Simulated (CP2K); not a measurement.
# C3H4ClFO (SMILES FC1(Cl)COC1): GFN1-xTB

What is the energy difference between two shapes of C3H4ClFO at GFN1-xTB? 

Program for the calculation: CP2K 2026.2.

2 further runs of the same task are left out: 1 that didn't finish, 1 set aside as unsound or not needed.

**1. The structure to begin with**

C3H4ClFO has 10 atoms, charge 0, and is taken as a singlet. SMILES: `FC1(Cl)COC1`. The shape is that of a GFN2-xTB optimisation.

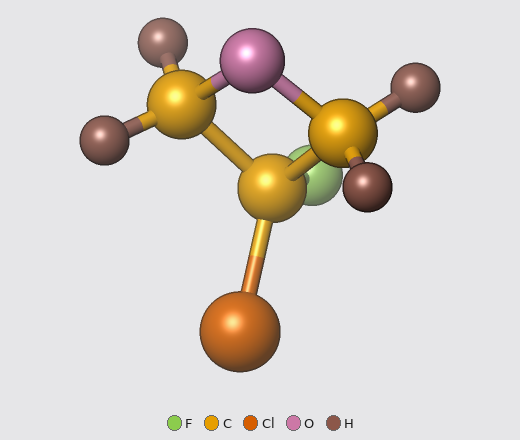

Viewed from a chosen angle; fluorine green, carbon amber, chlorine orange, oxygen pink, hydrogen brown.

**2. Energy and gradient at GFN1-xTB**

The input, molecule.xyz:

```xyz
10

F     -0.313920    -1.797460     0.450550
C      0.302120    -0.602390     0.247630
Cl     2.001800    -0.791910     0.706210
C      0.028160     0.037820    -1.112890
O     -0.604960     1.149300    -0.479320
C     -0.432770     0.604980     0.829170
H     -0.662510    -0.537100    -1.735700
H      0.908630     0.330940    -1.687110
H     -1.384030     0.350700     1.304440
H      0.157480     1.255130     1.477020
```

The input, gas.inp:

```
&GLOBAL
    PROJECT gas
    RUN_TYPE ENERGY_FORCE
    PRINT_LEVEL MEDIUM
&END GLOBAL
&FORCE_EVAL
    METHOD QUICKSTEP
    &DFT
        # Quickstep
        &QS
            METHOD XTB
            EPS_DEFAULT 1.0E-10
            &XTB
                GFN_TYPE 1
                CHECK_ATOMIC_CHARGES F
            &END XTB
        &END QS
        # cluster boundary conditions
        &POISSON
            PERIODIC NONE
            POISSON_SOLVER ANALYTIC
        &END POISSON
        # SCF settings
        &SCF
            SCF_GUESS ATOMIC
            EPS_SCF 1.0E-06
            MAX_SCF 50
            &OT
                MINIMIZER CG
                PRECONDITIONER FULL_ALL
            &END OT
            &OUTER_SCF
                EPS_SCF 1.0E-06
                MAX_SCF 8
            &END OUTER_SCF
        &END SCF
        # extra output
        &PRINT
            &MOMENTS
                PERIODIC F
                REFERENCE COM
                MAX_MOMENT 1
            &END MOMENTS
            &MO_CUBES
                NLUMO 5
                NHOMO -1
                WRITE_CUBE F
            &END MO_CUBES
            &HIRSHFELD OFF
            &END HIRSHFELD
        &END PRINT
    &END DFT
    &SUBSYS
        &CELL
            ABC 15.4 15.1 15.2
            PERIODIC NONE
        &END CELL
        &TOPOLOGY
            COORD_FILE_NAME molecule.xyz
            COORD_FILE_FORMAT XYZ
            &CENTER_COORDINATES
            &END CENTER_COORDINATES
        &END TOPOLOGY
    &END SUBSYS
    # extra output
    &PRINT
        &FORCES ON
        &END FORCES
    &END PRINT
&END FORCE_EVAL
```

Started as:

```sh
$ OMP_NUM_THREADS=1 cp2k.psmp -i gas.inp > gas.out 2>&1
```

Log:

```text
CP2K| version string:                                       CP2K version 2026.2
[...]
 GLOBAL| Method name                                                        CP2K
[...]
 GLOBAL| Run type                                                   ENERGY_FORCE
[...]
                             - Atoms:                                         10
[...]
                             - Spherical basis functions:                     37
[...]
 Number of electrons:                                                         36
[...]
     1 OT CG       0.15E+00    0.0     0.08475973       -22.3801370640 -2.24E+01
[...]
    11 OT CG       0.11E+00    0.0     0.00000069       -22.5726310433 -1.40E-10
  *** SCF run converged in    11 steps ***
[...]
 TB_DIPOLE| Moment [Debye]          0.34466007       0.19309246       0.02578137
 TB_DIPOLE| Derivative [a.u.]       0.00000000       0.00000000       0.00000000
[...]
 ENERGY| Total FORCE_EVAL ( QS ) energy [hartree]            -22.572631043334699
 FORCES| Atomic forces [hartree/bohr]
 FORCES|   Atom     x               y               z               |f|
 FORCES|      1  1.28092577E-05  6.21125879E-03 -1.81590695E-03   6.47127637E-03
 FORCES|      2  7.57142810E-03 -2.44921184E-03  2.51964257E-03   8.34708097E-03
 FORCES|      3 -4.44690994E-03  6.17011784E-04 -1.22881134E-03   4.65464165E-03
 FORCES|      4 -7.55508961E-04 -3.59445693E-03 -2.65400048E-03   4.53151553E-03
 FORCES|      5  4.54776813E-04 -8.80059102E-04  4.45504107E-04   1.08618593E-03
 FORCES|      6 -2.22486982E-03 -1.76639180E-03  3.43412220E-03   4.45683531E-03
 FORCES|      7 -1.53247529E-03 -2.28865453E-04 -1.25198321E-03   1.99206472E-03
 FORCES|      8  1.63534426E-03  6.45018283E-04 -8.42779962E-04   1.94953264E-03
 FORCES|      9 -1.93596398E-03  2.60949117E-04  4.06399087E-04   1.99529727E-03
 FORCES|     10  1.22136957E-03  1.18474714E-03  9.87813974E-04   1.96752277E-03
 FORCES| Sum     2.84060969E-17  2.50450702E-16 -6.85432613E-16
 FORCES| Total atomic force                                       7.30308379E-16
[...]
```

Wall time 0.48 s (1 thread of Arm Neoverse V1, shared host).

**3. The distorted shape, same level**

molecule.xyz, as its differences from that of step 2:

```diff
@@ -6,3 +6,3 @@
 C      0.028160     0.037820    -1.112890
-O     -0.604960     1.149300    -0.479320
+O     -0.665229     1.339820    -0.937312
 C     -0.432770     0.604980     0.829170
```

The input, gas.inp:

```
&GLOBAL
 PROJECT_NAME gas
 RUN_TYPE ENERGY_FORCE
 PRINT_LEVEL MEDIUM
&END GLOBAL

&FORCE_EVAL
 METHOD QUICKSTEP
 &DFT
  CHARGE 0
  MULTIPLICITY 1
  &QS
   METHOD XTB
   EPS_DEFAULT 1.0E-10
   &XTB
    GFN_TYPE 1
    CHECK_ATOMIC_CHARGES F
   &END XTB
  &END QS
  &POISSON
   PERIODIC NONE
   POISSON_SOLVER ANALYTIC
  &END POISSON
  &SCF
   SCF_GUESS ATOMIC
   EPS_SCF 1.0E-06
   MAX_SCF 50
   &OT ON
    MINIMIZER CG
    PRECONDITIONER FULL_ALL
   &END OT
   &OUTER_SCF
    EPS_SCF 1.0E-06
    MAX_SCF 8
   &END OUTER_SCF
  &END SCF
  &PRINT
   &MOMENTS
    PERIODIC F
    REFERENCE COM
    MAX_MOMENT 1
   &END MOMENTS
   &MO_CUBES
    NLUMO 5
    NHOMO -1
    WRITE_CUBE F
   &END MO_CUBES
   &HIRSHFELD OFF
   &END HIRSHFELD
  &END PRINT
 &END DFT
 &SUBSYS
  &CELL
   ABC [angstrom] 15.4 15.1 15.2
   PERIODIC NONE
  &END CELL
  &TOPOLOGY
   COORD_FILE_NAME molecule.xyz
   COORD_FILE_FORMAT XYZ
   &CENTER_COORDINATES
   &END CENTER_COORDINATES
  &END TOPOLOGY
 &END SUBSYS
 &PRINT
  &FORCES ON
  &END FORCES
 &END PRINT
&END FORCE_EVAL
```

Started as:

```sh
$ OMP_NUM_THREADS=1 cp2k.psmp gas.inp > gas.out
```

Log:

```text
CP2K| version string:                                       CP2K version 2026.2
[...]
 GLOBAL| Method name                                                        CP2K
[...]
 GLOBAL| Run type                                                   ENERGY_FORCE
[...]
                             - Atoms:                                         10
[...]
                             - Spherical basis functions:                     37
[...]
 Number of electrons:                                                         36
[...]
     1 OT CG       0.15E+00    0.0     0.14890679       -22.1050361956 -2.21E+01
[...]
    19 OT CG       0.92E-01    0.0     0.00000062       -22.4732487574 -5.38E-11
  *** SCF run converged in    19 steps ***
[...]
 TB_DIPOLE| Moment [Debye]          0.71819875      -0.51308059       1.50843420
 TB_DIPOLE| Derivative [a.u.]       0.00000000       0.00000000       0.00000000
[...]
 ENERGY| Total FORCE_EVAL ( QS ) energy [hartree]            -22.473248757377522
 FORCES| Atomic forces [hartree/bohr]
 FORCES|   Atom     x               y               z               |f|
 FORCES|      1 -1.89833849E-03  1.06204938E-02 -1.22031426E-03   1.08576122E-02
 FORCES|      2 -7.04309900E-03  3.13301931E-02 -1.50208643E-02   3.54515529E-02
 FORCES|      3 -8.05227050E-03  2.88441381E-03 -9.66656404E-04   8.60774813E-03
 FORCES|      4 -5.27501409E-03  1.52892153E-02 -5.02194725E-02   5.27596560E-02
 FORCES|      5  2.62709764E-02 -7.33121100E-02  1.28387990E-01   1.50160933E-01
 FORCES|      6 -1.30436950E-02  2.44519969E-02 -3.40068326E-02   4.38691554E-02
 FORCES|      7  4.26309209E-03 -1.07988364E-02 -1.48164635E-03   1.17040206E-02
 FORCES|      8  8.72637040E-03 -1.24347720E-02 -2.38181566E-03   1.53768053E-02
 FORCES|      9 -1.86026251E-03  6.35701159E-03 -1.13696386E-02   1.31582998E-02
 FORCES|     10 -2.08775932E-03  5.61239396E-03 -1.17207497E-02   1.31618265E-02
 FORCES| Sum     2.90566182E-17 -1.99493200E-16 -1.66533454E-16
 FORCES| Total atomic force                                       2.61486548E-16
[...]
```

Run time: 0.56 s. Hardware: 1 thread of Arm Neoverse V1, shared host.

**4. What came out**

At GFN1-xTB:

| quantity | value |
| --- | --- |
| first shape: total energy | -22.57263 Eh |
| first shape: dipole moment (from atomic charges alone) | 0.40 D |
| first shape: HOMO energy | -12.73 eV |
| first shape: dispersion energy | -8.79 kJ/mol |
| first shape: largest force on an atom | 0.429 eV/Å |
| distorted shape: total energy | -22.47325 Eh |
| distorted shape: dipole moment (from atomic charges alone) | 1.75 D |
| distorted shape: HOMO energy | -12.58 eV |
| distorted shape: dispersion energy | -8.92 kJ/mol |
| distorted shape: largest force on an atom | 7.722 eV/Å |
| energy change with the atoms displaced | 2.704 eV |

**Reading.** With the atoms displaced the energy rises by 2.70 eV (261 kJ/mol). The first shape isn't relaxed at this level, so the change isn't measured from a minimum. The largest force (first shape) is 0.43 eV/Å: the shape isn't a stationary point for this species at this level. The dipole (first shape) comes from point charges on the atoms alone, without atomic dipoles, so it is partial. The dipole (distorted shape) comes from point charges on the atoms alone, without atomic dipoles, so it is partial.
